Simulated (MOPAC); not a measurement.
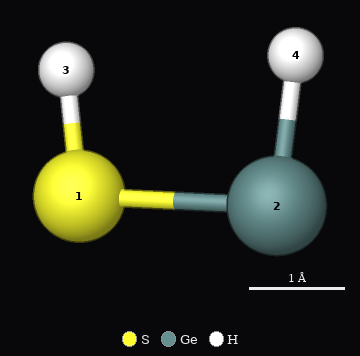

**Figure 1.** The starting structure (ball-and-stick view, seen at a tilt; atoms are numbered from 1 in the order of the input). Sticks mark near contacts.

## Geometry relaxation of GeH$_{2}$S

GeH$_{2}$S, SMILES [SH][GeH], computed with PM6-D3H4, closed shell, dispersion D3H4, COSMO solvent methanol (MOPAC 23.2.5).

The geometry comes from this level: PBE0-D4/def2-TZVP.

Input (run.mop)
```
CYCLES=200 CHARGE=0 BFGS EPS=32.6 GNORM=1 PM6-D3H4 THREADS=1 AUX(PRECISION=6)
job GeH2S

S  -0.44330 1 -1.20180 1  0.27170 1
Ge -0.84170 1  0.73790 1 -0.74360 1
H   0.77920 1 -0.96210 1  0.77120 1
H   0.56120 1  1.36590 1 -0.31940 1
```

File mol.xyz
```
4
job GeH2S
S     -0.443300    -1.201800     0.271700
Ge    -0.841700     0.737900    -0.743600
H      0.779200    -0.962100     0.771200
H      0.561200     1.365900    -0.319400
```

Hardware: 1 thread of Arm Neoverse N1, 98 GiB of memory available, shared host.

Launch command:
```bash
obabel mol.xyz -omop -xk "CYCLES=200 CHARGE=0 BFGS EPS=32.6 GNORM=1 PM6-D3H4 THREADS=1 AUX(PRECISION=6)" -O run.mop
mopac run.mop
```

The program's output
```
MOPAC v23.2.5
PM6-D3H4 CALCULATION RESULTS

 *  PM6-D3H4   - CORRECT DISPERSION AND HYDROGEN BOND TERMS USING THE D3H4 METHOD
 *
 *
 *
 *                 CHARGE ON SYSTEM = 0
 *
 *
 *
 *  EPS=32.6   - USE COSMO IMPLICIT SOLVATION MODEL
 *  BFGS       - USE THE BFGS GEOMETRY OPTIMIZER
 *  THREADS=1  - MULTI-THREADING NOT USED
 *  CYCLES=    - DO A MAXIMUM OF 200 STEPS
 *  GNORM      - EXIT WHEN GRADIENT NORM DROPS BELOW 1.000
 *  AUX        - OUTPUT AUXILIARY INFORMATION
CYCLES=200 CHARGE=0 BFGS EPS=32.6 GNORM=1 PM6-D3H4 THREADS=1 AUX(PRECISION=6)
 job GeH2S

   ATOM   CHEMICAL          X               Y               Z
  NUMBER   SYMBOL      (ANGSTROMS)     (ANGSTROMS)     (ANGSTROMS)

     1       S         -0.44330000  *  -1.20180000  *   0.27170000  *
     2      Ge         -0.84170000  *   0.73790000  *  -0.74360000  *
     3       H          0.77920000  *  -0.96210000  *   0.77120000  *
     4       H          0.56120000  *   1.36590000  *  -0.31940000  *

          CARTESIAN COORDINATES

    NO.       ATOM           X           Y           Z

     1         S         -0.4433     -1.2018      0.2717
     2        Ge         -0.8417      0.7379     -0.7436
     3         H          0.7792     -0.9621      0.7712
     4         H          0.5612      1.3659     -0.3194

           Empirical Formula: H2 S Ge  =     4 atoms

      MOLECULAR POINT GROUP   :   Cs

      RHF CALCULATION, NO. OF DOUBLY OCCUPIED LEVELS = 6

          Geometry optimization using BFGS
 CYCLE:     1 TIME:   0.008 TIME LEFT:  2.00D  GRAD.:     9.862 HEAT:  28.57912
 CYCLE:     2 TIME:   0.008 TIME LEFT:  2.00D  GRAD.:    15.600 HEAT:  28.02123
 CYCLE:     3 TIME:   0.000 TIME LEFT:  2.00D  GRAD.:     8.782 HEAT:  27.38481
 CYCLE:     4 TIME:   0.016 TIME LEFT:  2.00D  GRAD.:     8.758 HEAT:  27.07598
 CYCLE:     5 TIME:   0.000 TIME LEFT:  2.00D  GRAD.:     2.988 HEAT:  26.99961
 CYCLE:     6 TIME:   0.008 TIME LEFT:  2.00D  GRAD.:     1.725 HEAT:  26.99663
 CYCLE:     7 TIME:   0.023 TIME LEFT:  2.00D  GRAD.:     1.748 HEAT:  26.99661
 TEST ON GRADIENT SATISFIED
PETERS TEST SATISFIED

 -------------------------------------------------------------------------------
 CYCLES=200 CHARGE=0 BFGS EPS=32.6 GNORM=1 PM6-D3H4 THREADS=1 AUX(PRECISION=6)
 job GeH2S

     PETERS TEST WAS SATISFIED IN BFGS OPTIMIZATION
     SCF FIELD WAS ACHIEVED

                              PM6-D3H4 CALCULATION

          FINAL HEAT OF FORMATION =         26.99648 KCAL/MOL =     112.95327 KJ/MOL
          VAN DER WAALS AREA      =        101.44 SQUARE ANGSTROMS

          DIELECTRIC ENERGY       =         -0.55114 EV
          COSMO AREA              =        101.44 SQUARE ANGSTROMS
          COSMO VOLUME            =         89.72 CUBIC ANGSTROMS

          GRADIENT NORM           =          0.83335          =       0.41668 PER ATOM
          IONIZATION POTENTIAL    =          8.481184 EV
          HOMO LUMO ENERGIES (EV) =         -8.481 -1.574
          NO. OF FILLED LEVELS    =          6
          MOLECULAR WEIGHT        =        106.6658         POINT GROUP:  Cs

          MOLECULAR DIMENSIONS (Angstroms)

            Atom       Atom       Distance
            H     4    H     3     3.08834
           Ge     2    H     4     1.43138
            S     1   Ge     2     0.01564

          SCF CALCULATIONS        =         24

          WALL-CLOCK TIME         =      0.086 SECONDS
          COMPUTATION TIME        =      0.092 SECONDS

   ATOM   CHEMICAL          X               Y               Z
  NUMBER   SYMBOL      (ANGSTROMS)     (ANGSTROMS)     (ANGSTROMS)

     1       S         -0.45431008  *  -1.18641385  *   0.28376922  *
     2      Ge         -0.77922189  *   0.76000269  *  -0.67725524  *
     3       H          0.79288793  *  -1.18385462  *   0.82890159  *
     4       H          0.49536388  *   1.58969669  *  -0.49652558  *

                             CARTESIAN COORDINATES

   1    S       -0.454310079    -1.186413852     0.283769217
   2   Ge       -0.779221888     0.760002685    -0.677255238
   3    H        0.792887928    -1.183854624     0.828901589
   4    H        0.495363878     1.589696693    -0.496525575

           Empirical Formula: H2 S Ge  =     4 atoms

      MOLECULAR POINT GROUP   :   Cs

                  EIGENVALUES
 -30.08888 -16.30749 -13.49663 -10.32740  -9.88714  -8.48118  -1.57426  -0.22408
   0.72978   2.03432   2.09478   2.15695   2.16194   3.42779   3.84448

              NET ATOMIC CHARGES AND DIPOLE CONTRIBUTIONS

  ATOM NO.   TYPE          CHARGE      No. of ELECS.   s-Pop       p-Pop       d-Pop
    1          S          -0.613986        6.6140     1.91976     4.56288     0.13134
    2         Ge           0.292959        3.7070     1.67764     2.02940
    3          H           0.288795        0.7112     0.71120
    4          H           0.032232        0.9678     0.96777
 DIPOLE           X         Y         Z       TOTAL
 POINT-CHG.     1.420     3.172    -0.717     3.549
 HYBRID         1.680    -0.778     1.052     2.129
 SUM            3.099     2.395     0.335     3.931

          ATOMIC ORBITAL ELECTRON POPULATIONS

     Atom    s        px        py        pz      x^2-y^2     xz        z^2       yz        xy
    1  S   1.91976   1.35011   1.53139   1.68139   0.05847   0.04327   0.01067   0.01119   0.00774
    2 Ge   1.67764   1.12368   0.56821   0.33751
    3  H   0.71120
    4  H   0.96777

 *                    *
 * JOB ENDED NORMALLY *
 *                    *

 TOTAL JOB TIME:             0.09 SECONDS

 == MOPAC DONE ==
```

Trajectory as extended XYZ (Å, eV, eV/Å), 7 frames, from step=0 to step=6
```
4
Properties=species:S:1:pos:R:3:forces:R:3 step=0 energy=1.23931
S    -0.4534   -1.2154    0.2636   -0.0366  -0.0317   0.0226
Ge   -0.8179    0.7526   -0.7160    0.0776  -0.0693   0.0583
H     0.7878   -0.9811    0.7819   -0.0181  -0.2156   0.0462
H     0.5398    1.3646   -0.3488   -0.0229   0.3166  -0.1271
4
Properties=species:S:1:pos:R:3:forces:R:3 step=1 energy=1.21512
S    -0.4555   -1.2255    0.2689   -0.0456   0.0561  -0.0058
Ge   -0.7955    0.7490   -0.6801   -0.3569  -0.1792  -0.1001
H     0.7851   -1.0211    0.7886    0.0918  -0.2226   0.0930
H     0.5245    1.4310   -0.3999    0.3107   0.3457   0.0128
4
Properties=species:S:1:pos:R:3:forces:R:3 step=2 energy=1.18752
S    -0.4593   -1.2317    0.2755    0.0526   0.0926   0.0271
Ge   -0.7777    0.7352   -0.6438   -0.1282   0.1549  -0.1450
H     0.7844   -1.0896    0.8038    0.1163  -0.2152   0.0908
H     0.5133    1.5441   -0.4681   -0.0408  -0.0323   0.0270
4
Properties=species:S:1:pos:R:3:forces:R:3 step=3 energy=1.17413
S    -0.4562   -1.2044    0.2873    0.0846   0.2317  -0.0545
Ge   -0.7815    0.7675   -0.6875    0.1220  -0.1326   0.1139
H     0.7953   -1.1894    0.8349   -0.1053  -0.0034  -0.0661
H     0.4968    1.6040   -0.5039   -0.1013  -0.0957   0.0066
4
Properties=species:S:1:pos:R:3:forces:R:3 step=4 energy=1.17081
S    -0.4551   -1.1956    0.2836    0.0147   0.0825  -0.0157
Ge   -0.7814    0.7604   -0.6802    0.0529  -0.0261   0.0340
H     0.7931   -1.1745    0.8288   -0.0166  -0.0277  -0.0202
H     0.4984    1.5859   -0.4936   -0.0510  -0.0286   0.0018
4
Properties=species:S:1:pos:R:3:forces:R:3 step=5 energy=1.17068
S    -0.4546   -1.1863    0.2833    0.0187  -0.0021   0.0223
Ge   -0.7795    0.7594   -0.6773    0.0341   0.0315   0.0028
H     0.7932   -1.1840    0.8297   -0.0204  -0.0187  -0.0255
H     0.4956    1.5906   -0.4972   -0.0324  -0.0107   0.0004
4
Properties=species:S:1:pos:R:3:forces:R:3 step=6 energy=1.17068
S    -0.4546   -1.1864    0.2833    0.0198  -0.0058   0.0222
Ge   -0.7795    0.7593   -0.6773    0.0341   0.0331   0.0028
H     0.7932   -1.1837    0.8297   -0.0213  -0.0153  -0.0260
H     0.4957    1.5904   -0.4971   -0.0325  -0.0120   0.0009
```

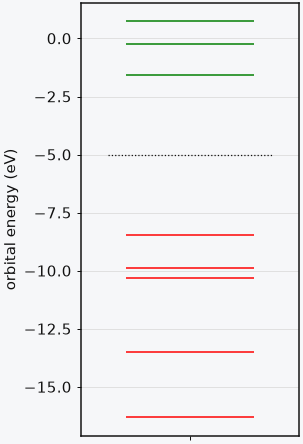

**Figure 2.** Orbital energies near the frontier; the dotted line parts filled from empty levels, and levels within 0.02 eV of each other stand side by side. Highest filled −8.48 eV, lowest empty −1.57 eV, 6.91 eV apart.

Summary

```json
{"quantity": "outcome", "value": "converged"}
{"quantity": "heat of formation", "value": "27.00 kcal/mol"}
{"quantity": "basis functions", "value": "15"}
{"quantity": "largest force", "value": "0.023 eV/Å"}
{"quantity": "HOMO", "value": "−8.48 eV"}
{"quantity": "LUMO", "value": "−1.57 eV"}
{"quantity": "dipole moment", "value": "3.93 D"}
{"quantity": "peak memory", "value": "0.12 GiB"}
```

MOPAC's energies along a path are heats of formation.
